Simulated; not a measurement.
# MgFeC2O6: a trial structure relaxed, part 2 of 3

Where does MgFeC2O6 go from the start given, K2NaScF6 type (Fm-3m, No. 225)?

DFT PBEsol, scalar-relativistic, plane waves, PAW. Earlier steps stand in the parts before.

### 3 Rough relaxation on the coarse mesh

input.yaml

```yaml
crystal:
  lattice:
    - [0.0, 3.6232739595, 3.6232739595]
    - [3.6232739595, 0.0, 3.6232739595]
    - [3.6232739595, 3.6232739595, 0.0]
  atoms:
    - { symbol: Mg, position: [0.5, 0.5, 0.5] }
    - { symbol: Fe, position: [0.0, 0.0, 0.0], spin: 1.66 }
    - { symbol: C, position: [0.25, 0.25, 0.25] }
    - { symbol: C, position: [0.75, 0.75, 0.75] }
    - { symbol: O, position: [0.7658, 0.2342, 0.2342], spin: 0.32 }
    - { symbol: O, position: [0.2342, 0.7658, 0.2342], spin: 0.32 }
    - { symbol: O, position: [0.2342, 0.7658, 0.7658], spin: 0.32 }
    - { symbol: O, position: [0.7658, 0.2342, 0.7658], spin: 0.32 }
    - { symbol: O, position: [0.2342, 0.2342, 0.7658], spin: 0.32 }
    - { symbol: O, position: [0.7658, 0.7658, 0.2342], spin: 0.32 }
basis:
  ecutwfc: 420
kpoints:
  mp_grid: { grid: [4, 4, 4] }
hamiltonian:
  xc: pbesol
scf:
  occupations: { method: gaussian, width: 0.1 }
  lower_state_search: "off"
output:
  forces: true
  stress: true
  eigenvalues: true
  populations: true
magnetization:
  spin_polarized: true
relax:
  adjacent_minimum: "off"
  f_tol: 0.04
  max_steps: 70
  cell: { stress_tol: 0.4 }
```

On the command line:

```sh
dft run input.yaml --threads 1 --pin off --max-ram 2560MiB --backend cpu --events-out ev --progress --plain --runs-dir out
```

The program printed:

```text
Warning: RAYON_NUM_THREADS=1 ignored (pool sized by the plan → 1); use --threads N
Engine: dft, aarch64-unknown-linux-gnu
Pseudopotentials: kind: paw
Pseudopotential: Mg, paw, valence charge 10, recommended cutoff 420 eV (normal), Mg.paw
Pseudopotential: Fe, paw, valence charge 16, recommended cutoff 420 eV (normal), Fe.paw
Pseudopotential: C, paw, valence charge 4, recommended cutoff 420 eV (normal), C.paw
Pseudopotential: O, paw, valence charge 6, recommended cutoff 420 eV (normal), O.paw
Functional definition: PBEsol
  exchange = pbesol_x
  correlation = pbesol_c
Crystal: 10 atoms, lattice volume = 95.134 Å³
Basis set: ecut = 420 eV, 1837 PW (Γ), exchange–correlation on 72×72×72 points (8 copies of the dense FFT grid, shifted against one another)
Bands: 47, of which v1, the nominal top of the filled ones, is band 35 counted from 1 (34 counted from 0)
Symmetry: 48 space group operations
Space group: Fm-3m (ITA 225), of the structure as read, at distance tolerance 4.6e-5 Å
Magnetic group: BNS 225.116 (UNI 1618), of the structure as read, at distance tolerance 4.6e-5 Å
k-points: 8 of 64
Non-local potential: Mg, projectors of the file, l = 0: 3, l = 1: 2, l = 2: 1
Non-local potential: Fe, projectors of the file, l = 0: 3, l = 1: 2, l = 2: 3, l = 3: 1
Non-local potential: C, projectors of the file, l = 0: 2, l = 1: 2, l = 2: 1
Non-local potential: O, projectors of the file, l = 0: 2, l = 1: 2, l = 2: 1
PAW form: soft (Blöchl's): semilocal exchange-correlation on the pseudo side does not see the compensation charge
PAW frozen core: Mg, regenerated for the run's functional, and the local potential with it (the file was generated under x = pbe(κ = 0.804, μ = 0.2195149727645171), c = pbe(β = 0.06672455060314922))
PAW frozen core: Fe, regenerated for the run's functional, and the local potential with it (the file was generated under x = pbe(κ = 0.804, μ = 0.2195149727645171), c = pbe(β = 0.06672455060314922))
PAW frozen core: C, regenerated for the run's functional, and the local potential with it (the file was generated under x = pbe(κ = 0.804, μ = 0.2195149727645171), c = pbe(β = 0.06672455060314922))
PAW frozen core: O, regenerated for the run's functional, and the local potential with it (the file was generated under x = pbe(κ = 0.804, μ = 0.2195149727645171), c = pbe(β = 0.06672455060314922))
PAW one-centre angular grid: Mg, 110 points (default); XC on 64 Gauss nodes
PAW one-centre angular grid: Fe, 590 points (default); XC on 64 Gauss nodes
PAW one-centre angular grid: C, 110 points (default); XC on 64 Gauss nodes
PAW one-centre angular grid: O, 110 points (default); XC on 64 Gauss nodes
Initial density: superposition of atomic densities (chi_scale 0.1, normalization cell, long waves kept (reshape's long-wave potential 0.01 eV rms))
Starting moments: Σ|m| = 3.58 μB on 7 of 10 sites
Initial wavefunctions: pseudopotential atomic-orbital guess
Functional: x = pbesol(κ = 0.804, μ = 0.12345679012345678), c = pbesol(β = 0.046)
SCF iter   1: F=—  HF=-10210.111520 eV  |F-HF|=—  |Δ(HF+E_count)|=         —  Δρ=1.90e-1 (↑9.99e-2 ↓1.90e-1)  dr2=1.01e2  dr2_m=2.18e0  M=2.231 μB ∫|m|=2.256 μB  β_m=0.30  ethr=3.10e-3  ⟨swp⟩=6.9  Hψ=2919  notcnv=0  defer=8
preconditioner: auto → Kerker (q_TF=auto, 2.592 Å⁻¹)  [metal: Δε(μ)=0.022 eV  Ē_g=11.731 eV  σ=0.100 eV  W_gap=0.12  n_scr=26 (ndim 8)  ℏωp=28.0 eV  f_vac=0.000  D(μ)=10.20/eV (n_scr^D=136)]
spin=Collinear: Kerker preconditioning applied to the charge; magnetization (m = ρ↑ − ρ↓) channel mixes plain (no charge-response kernel on spin).
SCF iter   2: F=—  HF=-10203.485052 eV  |F-HF|=—  |Δ(HF+E_count)|=    6.63e0  Δρ=1.37e-1 (↑1.11e-1 ↓1.37e-1)  dr2=4.97e1  dr2_m=4.82e-1  M=1.870 μB ∫|m|=1.916 μB  β_m=0.30  ethr=3.10e-3  ⟨swp⟩=4.0  Hψ=1871  notcnv=0  defer=39
SCF iter   3: F=—  HF=-10198.348986 eV  |F-HF|=—  |Δ(HF+E_count)|=    5.14e0  Δρ=4.10e-2 (↑4.10e-2 ↓3.96e-2)  dr2=1.07e1  dr2_m=1.91e-1  M=3.246 μB ∫|m|=3.261 μB  β_m=1.00  ethr=3.10e-3  ⟨swp⟩=3.9  Hψ=1752  notcnv=0  defer=46
SCF iter   4: F=—  HF=-10197.340684 eV  |F-HF|=—  |Δ(HF+E_count)|=    1.01e0  Δρ=5.59e-2 (↑5.59e-2 ↓4.25e-2)  dr2=8.10e0  dr2_m=2.45e-1  M=2.392 μB ∫|m|=2.751 μB  β_m=0.30  ethr=3.10e-3  ⟨swp⟩=3.0  Hψ=1389  notcnv=0  defer=48
SCF iter   5: F=—  HF=-10199.700849 eV  |F-HF|=—  |Δ(HF+E_count)|=    2.36e0  Δρ=5.29e-2 (↑5.29e-2 ↓4.69e-2)  dr2=1.65e1  dr2_m=1.66e-1  M=3.254 μB ∫|m|=3.294 μB  β_m=1.00  ethr=3.10e-3  ⟨swp⟩=3.2  Hψ=1563  notcnv=0  defer=47
SCF iter   6: F=—  HF=-10196.671992 eV  |F-HF|=—  |Δ(HF+E_count)|=    3.03e0  Δρ=9.92e-3 (↑9.92e-3 ↓9.64e-3)  dr2=1.90e-1  dr2_m=4.97e-3  M=3.235 μB ∫|m|=3.271 μB  β_m=0.30  ethr=3.10e-3  ⟨swp⟩=3.1  Hψ=1523  notcnv=0  defer=38
SCF iter   7: F=—  HF=-10196.693619 eV  |F-HF|=—  |Δ(HF+E_count)|=   2.16e-2  Δρ=2.06e-2 (↑2.06e-2 ↓1.01e-2)  dr2=1.07e0  dr2_m=3.39e-2  M=2.920 μB ∫|m|=2.960 μB  β_m=0.30  ethr=2.71e-4  ⟨swp⟩=2.1  Hψ=1562  notcnv=0  defer=40
Mixer restart at iter 7: flushing history
spin-set hold released at iteration 7 (site moments contracting): the magnetisation degrees of freedom join the quasi-Newton model from the next iteration; the mixer history was flushed
SCF iter   8: F=—  HF=-10196.735727 eV  |F-HF|=—  |Δ(HF+E_count)|=   4.21e-2  Δρ=2.25e-2 (↑2.25e-2 ↓2.02e-2)  dr2=1.39e0  dr2_m=3.63e-2  M=3.497 μB ∫|m|=3.533 μB  β_m=0.16  ethr=2.71e-4  ⟨swp⟩=2.0  Hψ=1426  notcnv=0  defer=40
SCF iter   9: F=—  HF=-10196.653399 eV  |F-HF|=—  |Δ(HF+E_count)|=   8.23e-2  Δρ=6.63e-3 (↑6.63e-3 ↓4.67e-3)  dr2=8.06e-2  dr2_m=5.83e-3  M=3.308 μB ∫|m|=3.343 μB  β_m=0.32  ethr=2.71e-4  ⟨swp⟩=2.0  Hψ=1040  notcnv=0  defer=40
SCF iter  10: F=—  HF=-10196.655602 eV  |F-HF|=—  |Δ(HF+E_count)|=   2.20e-3  Δρ=3.88e-3 (↑3.88e-3 ↓3.27e-3)  dr2=2.79e-2  dr2_m=4.60e-3  M=3.341 μB ∫|m|=3.375 μB  β_m=0.22  ethr=1.15e-4  ⟨swp⟩=2.0  Hψ=888  notcnv=0  defer=42
SCF iter  11: F=—  HF=-10196.660272 eV  |F-HF|=—  |Δ(HF+E_count)|=   4.67e-3  Δρ=4.48e-3 (↑4.48e-3 ↓2.83e-3)  dr2=1.40e-2  dr2_m=9.58e-3  M=3.454 μB ∫|m|=3.489 μB  β_m=0.16  ethr=3.98e-5  ⟨swp⟩=2.1  Hψ=885  notcnv=0  defer=42
SCF iter  12: F=—  HF=-10196.662684 eV  |F-HF|=—  |Δ(HF+E_count)|=   2.41e-3  Δρ=3.17e-3 (↑2.70e-3 ↓3.17e-3)  dr2=8.02e-3  dr2_m=6.64e-3  M=3.525 μB ∫|m|=3.561 μB  β_m=0.24  ethr=1.99e-5  ⟨swp⟩=1.3  Hψ=771  notcnv=0  defer=42
SCF iter  13: F=—  HF=-10196.669404 eV  |F-HF|=—  |Δ(HF+E_count)|=   6.72e-3  Δρ=2.57e-3 (↑1.70e-3 ↓2.57e-3)  dr2=2.63e-3  dr2_m=3.61e-3  M=3.772 μB ∫|m|=3.810 μB  β_m=0.57  ethr=1.15e-5  ⟨swp⟩=2.2  Hψ=1251  notcnv=0  defer=42
SCF iter  14: F=—  HF=-10196.671727 eV  |F-HF|=—  |Δ(HF+E_count)|=   2.32e-3  Δρ=4.20e-3 (↑4.20e-3 ↓1.63e-3)  dr2=2.13e-2  dr2_m=5.44e-3  M=4.030 μB ∫|m|=4.075 μB  β_m=0.53  ethr=3.75e-6  ⟨swp⟩=2.2  Hψ=1366  notcnv=0  defer=42  recentre
SCF iter  15: F=—  HF=-10196.671325 eV  |F-HF|=—  |Δ(HF+E_count)|=   4.02e-4  Δρ=1.09e-3 (↑1.09e-3 ↓1.03e-3)  dr2=4.76e-5  dr2_m=9.68e-4  M=3.889 μB ∫|m|=3.929 μB  β_m=0.69  ethr=3.75e-6  ⟨swp⟩=2.1  Hψ=1298  notcnv=0  defer=42
SCF iter  16: F=—  HF=-10196.671868 eV  |F-HF|=—  |Δ(HF+E_count)|=   5.43e-4  Δρ=4.04e-4 (↑4.04e-4 ↓3.37e-4)  dr2=2.13e-4  dr2_m=6.44e-5  M=3.948 μB ∫|m|=3.990 μB  β_m=0.84  ethr=6.80e-8  ⟨swp⟩=2.3  Hψ=1327  notcnv=0  defer=42
SCF iter  17: F=—  HF=-10196.671914 eV  |F-HF|=—  |Δ(HF+E_count)|=   4.60e-5  Δρ=5.28e-4 (↑5.28e-4 ↓3.65e-4)  dr2=3.69e-4  dr2_m=9.00e-5  M=3.941 μB ∫|m|=3.983 μB  β_m=0.92  ethr=6.80e-8  ⟨swp⟩=2.1  Hψ=1022  notcnv=0  defer=42
SCF iter  18: F=—  HF=-10196.671935 eV  |F-HF|=—  |Δ(HF+E_count)|=   2.10e-5  Δρ=2.23e-4 (↑2.23e-4 ↓1.66e-4)  dr2=8.24e-6  dr2_m=3.19e-5  M=3.939 μB ∫|m|=3.982 μB  β_m=0.96  ethr=6.80e-8  ⟨swp⟩=2.0  Hψ=1191  notcnv=0  defer=42
SCF iter  19: F=—  HF=-10196.671897 eV  |F-HF|=—  |Δ(HF+E_count)|=   3.83e-5  Δρ=6.84e-5 (↑6.84e-5 ↓5.63e-5)  dr2=1.33e-5  dr2_m=5.94e-7  M=3.947 μB ∫|m|=3.990 μB  β_m=0.82  ethr=1.18e-8  ⟨swp⟩=2.1  Hψ=1220  notcnv=0  defer=42
SCF iter  20: F=—  HF=-10196.671896 eV  |F-HF|=—  |Δ(HF+E_count)|=   7.66e-7  Δρ=5.61e-6 (↑3.80e-6 ↓5.61e-6)  dr2=5.04e-8  dr2_m=1.17e-8  M=3.947 μB ∫|m|=3.990 μB  β_m=0.91  ethr=1.18e-8  ⟨swp⟩=1.3  Hψ=757  notcnv=0  defer=42
SCF iter  21: F=—  HF=-10196.671896 eV  |F-HF|=—  |Δ(HF+E_count)|=   1.67e-8  Δρ=7.36e-6 (↑7.36e-6 ↓4.44e-6)  dr2=1.33e-7  dr2_m=5.37e-9  M=3.947 μB ∫|m|=3.990 μB  β_m=0.91  ethr=7.20e-11  ⟨swp⟩=2.1  Hψ=1156  notcnv=0  defer=42
SCF iter  22: F=-10196.671896 eV  HF=-10196.671896 eV  |F-HF|=3.06e-9  |Δ(HF+E_count)|=   6.74e-9  Δρ=1.14e-6 (↑8.42e-7 ↓1.14e-6)  dr2=3.21e-9  dr2_m=6.28e-11  M=3.947 μB ∫|m|=3.990 μB  ethr=7.20e-11  ⟨swp⟩=11.3  Hψ=3029  notcnv=0
SCF 1 converged in 22 iterations: F = -10196.671896 eV  dr2 = 3.21e-9
relax step   1: F+E_penalty+E_count = -10196.67189590 eV  Δ(F+E_penalty+E_count) = +0.000e0 eV  max|allowed force component| = 1.839e0 eV/Å  Δτ_max = 0.0000 Å  P = +12.354 GPa  Ω = 95.134 Å³  (22 SCF iters, dr2 threshold 1.00e-7 eV, accepted)
[... from here on, the SCF cycles and remarks between the steps are left out ...]
relax step   2: F+E_penalty+E_count = -10196.90486339 eV  Δ(F+E_penalty+E_count) = -2.330e-1 eV  max|allowed force component| = 8.564e-1 eV/Å  Δτ_max = 0.0136 Å  P = +5.474 GPa  Ω = 97.628 Å³  energy of the carried Pulay correction = -1.411e-2 eV  (13 SCF iters, dr2 threshold 1.00e-6 eV, accepted)
relax step   3: F+E_penalty+E_count = -10196.96638667 eV  Δ(F+E_penalty+E_count) = -6.152e-2 eV  max|allowed force component| = 1.065e-1 eV/Å  Δτ_max = 0.0122 Å  P = +0.532 GPa  Ω = 99.692 Å³  energy of the carried Pulay correction = -2.551e-2 eV  (12 SCF iters, dr2 threshold 1.00e-6 eV, accepted)
relax step   4: F+E_penalty+E_count = -10196.96668292 eV  Δ(F+E_penalty+E_count) = -2.962e-4 eV  max|allowed force component| = 1.857e-2 eV/Å  Δτ_max = 0.0027 Å  P = +0.086 GPa  Ω = 99.814 Å³  energy of the carried Pulay correction = -2.617e-2 eV  (9 SCF iters, dr2 threshold 7.09e-7 eV, accepted)
relax step   5: F+E_penalty+E_count = -10197.00035294 eV  Δ(F+E_penalty+E_count) = -3.367e-2 eV  max|allowed force component| = 1.719e-2 eV/Å  Δτ_max = 0.0000 Å  P = +0.659 GPa  Ω = 99.814 Å³  stress off target by 6.59e-1 GPa  SCF on the basis re-selected at this cell (its energy is not comparable with the rows above)  (9 SCF iters)
relax step   6: F+E_penalty+E_count = -10196.99908037 eV  Δ(F+E_penalty+E_count) = +1.273e-3 eV  max|allowed force component| = 2.743e-3 eV/Å  Δτ_max = 0.0012 Å  P = +0.110 GPa  Ω = 100.226 Å³  energy of the carried Pulay correction = -2.338e-3 eV  (8 SCF iters, dr2 threshold 1.00e-6 eV, accepted)
relax step   7: F+E_penalty+E_count = -10197.00122089 eV  Δ(F+E_penalty+E_count) = -2.141e-3 eV  max|allowed force component| = 2.720e-3 eV/Å  Δτ_max = 0.0000 Å  P = +0.130 GPa  Ω = 100.226 Å³  stress off target by 1.30e-1 GPa  SCF on the basis re-selected at this cell (its energy is not comparable with the rows above)  (8 SCF iters)
basis re-selected at this cell: Δ(F+E_penalty+E_count) = -2.141e-3 eV, ΔP = +0.020 GPa vs the last step (what re-selecting the basis moved, of the pressure what is left beyond the Pulay correction that the steps carried, after the strain that the cell walked since its last selection, with what the two solves' SCF thresholds leave and, on support functions, any second-order correction that the steps lacked; it is no measure of the basis error at this ecutwfc). This SCF's stress stands 1.30e-1 GPa from its target on what of the cell is left free (relax.cell.stress_tol is 4.00e-1 GPa) and its largest allowed force component is 2.72e-3 eV/Å (relax.f_tol is 4.00e-2 eV/Å): within both
SCF converged after 8 iterations
Magnetization: 4.0032 μB (37.0016 up, 32.9984 down)
Absolute magnetization: 4.7245 μB (∫|ρ↑−ρ↓|, with the PAW one-centre terms)
Spin contamination: 0.2022 ħ² per cell (⟨S²⟩ above its minimum at these occupations)
Per-site moments (μB) at R_I (Å): [(-0.00489653501848902, 0.7970339593003442), (1.6906545342252768, 0.7237715617121063), (-0.1506864322603786, 1.0759956138832862), (-0.15068643226037864, 1.075995613883286), (0.3417555900665243, 0.7237715617121064), (0.3417555900665244, 0.7237715617121064), (0.34175559006652445, 0.7237715617121069), (0.34175559006652456, 0.7237715617121069), (0.3417555900665245, 0.7237715617121063), (0.3417555900665247, 0.7237715617121069)]
Free energy (F): -10197.001221 eV
Harris-Foulkes:  -10197.001221 eV  (|F-HF|=8.19e-10)
Internal energy: -10196.983432 eV  (E = F + TS)
E sigma→0 (E₀):  -10196.992327 eV
Entropy (-TS):   -0.017789 eV (-1.779 meV/atom)
Fermi energy:    5.808270 eV
--- Per-component energies (eV) ---
  E_band       = -819.288594
  E_kinetic    = 1592.738056
  E_local      = -7393.761099  (includes V_loc(G=0)·N_el)
  E_nonlocal   = 654.402062
  E_hartree    = 2846.611783
  E_xc         = -662.482028
  E_vxc        = -847.207655  (∫ρ·V_xc dr)
  E_paw        = -2699.441963  (= ΣΔE_a)
  E_vpaw       = -518.699379  (= ΣTr[D̂ρ^β])
  E_aug_tail   = 0.014248  (compensation charges beyond the density's cutoff)
  E_ewald      = -4535.556483
  E_core_change = 0.491992  (= ΣΔE_core)
  E_smearing   = -0.017789  (= −TS)
  E_closure    = -0.000000  (closes the sum)
  Σ components = -10197.001221   (vs F -10197.001221, Δ=0.00e0)
--- Forces (eV/Å), atoms counted from 1 ---
  atom   1  Mg     0.00000000    -0.00000000     0.00000000
  atom   2  Fe    -0.00000000    -0.00000000     0.00000000
  atom   3  C      0.00000000    -0.00000000    -0.00000000
  atom   4  C      0.00000000     0.00000000     0.00000000
  atom   5  O     -0.00271968     0.00000000     0.00000000
  atom   6  O      0.00000000    -0.00271968     0.00000000
  atom   7  O      0.00271968    -0.00000000    -0.00000000
  atom   8  O     -0.00000000     0.00271968     0.00000000
  atom   9  O      0.00000000     0.00000000    -0.00271968
  atom  10  O      0.00000000    -0.00000000     0.00271968
  max |Σ_I F_I| component: 1.72e-17 eV/Å
--- Stress (GPa, compression-positive) ---
        0.130236      -0.000000       0.000000
       -0.000000       0.130236      -0.000000
        0.000000      -0.000000       0.130236
  P = ⅓ Tr σ = 0.1302 GPa (1.302 kbar)
--- Band table (eV; the first three rows and the last of 16) ---
  k-point 0 ↑: bands = ["-83.4241", "-65.7281", "-49.5576", "-49.5576", "-49.5576", "-32.7032", "-32.7032", "-32.7032", "-13.2249", "-11.2924", "-11.2924", "-11.2924", "-11.1927", "-11.1927", "-2.4523", "-2.4111", "-0.4199", "-0.3622", "-0.3622", "-0.3622", "0.5959", "0.5959", "1.0096", "1.0096", "1.0096", "4.0592", "4.0592", "4.0592", "4.2937", "4.2937", "4.2937", "4.4994", "4.4994", "4.4994", "5.5024", "5.5024", "5.5024", "7.7161", "7.7161", "7.7161", "8.0639", "8.0639", "8.0639", "9.1334", "9.1334", "17.3809", "18.1220"]
[... 3 lines left out ...]
--- Relaxed structure (5 steps of the walk, 5 accepted, 2 SCFs on fresh bases) ---
  F+E_penalty+E_count = -10197.00122089 eV   max|allowed force component| = 2.720e-3 eV/Å   (the final SCF, on the basis selected at the relaxed cell)
  cell:  # Å, volume = 100.2257 Å³
    - [4.53806567442067e-34, 3.6868012630604867, 3.6868012630604867]
    - [3.6868012630604867, 4.1797977945043e-35, 3.6868012630604867]
    - [3.6868012630604867, 3.6868012630604867, -2.583512851054092e-34]
  atoms:
    - { symbol: Mg, position: [0.49999999999999994, 0.49999999999999994, 0.49999999999999994] }
    - { symbol: Fe, position: [3.1419437057055327e-19, 1.2268542088945431e-19, -2.6631713315027836e-19] }
    - { symbol: C, position: [0.24999999999999997, 0.24999999999999997, 0.24999999999999997] }
    - { symbol: C, position: [0.7499999999999999, 0.7499999999999999, 0.7499999999999999] }
    - { symbol: O, position: [0.762043354093603, 0.23795664590639687, 0.23795664590639692] }
    - { symbol: O, position: [0.23795664590639687, 0.762043354093603, 0.23795664590639692] }
    - { symbol: O, position: [0.23795664590639698, 0.7620433540936029, 0.7620433540936029] }
    - { symbol: O, position: [0.7620433540936029, 0.23795664590639698, 0.7620433540936029] }
    - { symbol: O, position: [0.23795664590639687, 0.23795664590639687, 0.762043354093603] }
    - { symbol: O, position: [0.7620433540936029, 0.7620433540936029, 0.23795664590639698] }
--- Löwdin populations: 10 sites ---
  site symbol       q [e]    m [muB]
     0     Mg      8.4073    -0.0081
     1     Fe     14.7995     1.7227
     2      C      3.7559    -0.1866
     3      C      3.7559    -0.1866
     4      O      6.5103     0.4442
     5      O      6.5103     0.4442
     6      O      6.5103     0.4442
     7      O      6.5103     0.4442
     8      O      6.5103     0.4442
     9      O      6.5103     0.4442
  spilling = 0.003139 (of n_electrons = 70.000000)
```

Run time: 57 s. Hardware: 1 thread of Arm Neoverse V1, shared host; peak memory 0.41 GiB.

Relaxation path:

```csv
step,E - E(step 1) (eV/cell),largest force component (eV/Å),pressure (GPa),volume (Å³)
1,0.0000,1.8388,12.35,95.13
2,-0.2330,0.8564,5.47,97.63
3,-0.2945,0.1065,0.53,99.69
4,-0.2948,0.0186,0.09,99.81
5,-0.3285,0.0172,0.66,99.81
6,-0.3272,0.0027,0.11,100.23
7,-0.3293,0.0027,0.13,100.23
```

Step 1 is the start. Steps 5, 7 each repeat the geometry before them on a plane-wave basis chosen anew, so the energy can jump there without any move.

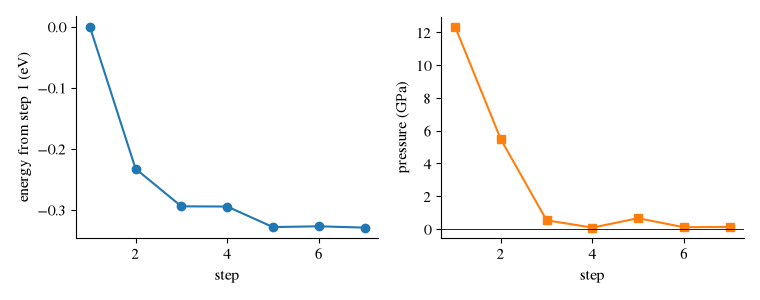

Energy and pressure along the relaxation.

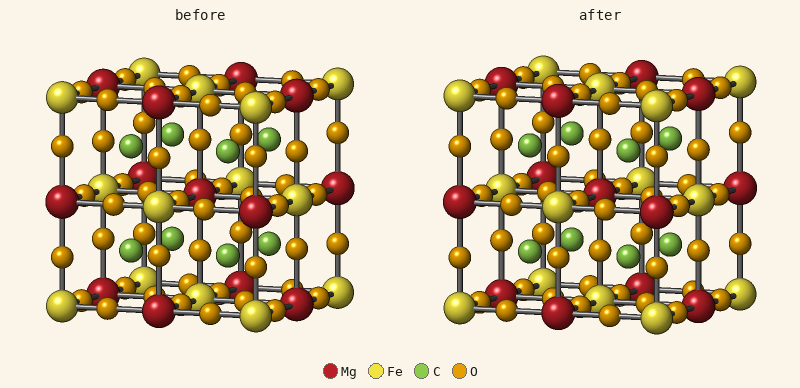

Before and after, at one scale.

Lengths and angles in the start's conventional setting:

|  | before | after | change |
| --- | --- | --- | --- |
| a (Å) | 7.247 | 7.374 | +1.8 % |
| b (Å) | 7.247 | 7.374 | +1.8 % |
| c (Å) | 7.247 | 7.374 | +1.8 % |
| volume (Å³/atom) | 9.51 | 10.02 | +5.4 % |
| shortest distance (Å) | 1.697 | 1.755 | +3.4 % |
| space group (0.01 Å) | Fm-3m | Fm-3m | same |

The run keeps the 48 symmetry operations of the start, so it could not have lowered the symmetry.

Site by site:

```csv
atom,moment in the atom's sphere (μB),Löwdin electrons
Mg1,0.00,8.41
Fe2,1.69,14.80
C3,-0.15,3.76
C4,-0.15,3.76
O5,0.34,6.51
O6,0.34,6.51
O7,0.34,6.51
O8,0.34,6.51
O9,0.34,6.51
O10,0.34,6.51
```

The Löwdin counts miss 0.22 of the 70 electrons, which the atomic orbitals do not span, so they are no charges.

[end of part 2 of 3]
